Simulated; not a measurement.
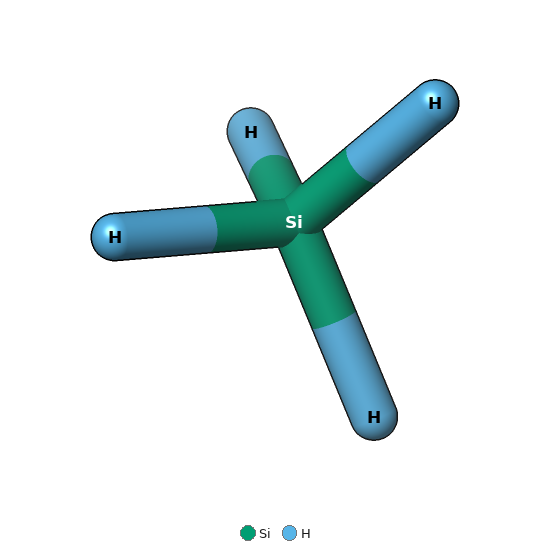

Computed geometry: PBE0-D4/def2-TZVP optimisation. Method: RKS PBE0-D4/def2-TZVPP.

> Estimate the HOMO energy (Kohn–Sham orbital).

−9.86 eV.

> Give the LUMO energy (Kohn–Sham orbital) at this level.

1.06 eV.

Timing: the PBE0-D4/def2-TZVPP run behind this (5 atoms in its input) took 0.45 s (wall time) on 2 threads of Arm Neoverse V1. The host was shared with other jobs. The program was a development build.
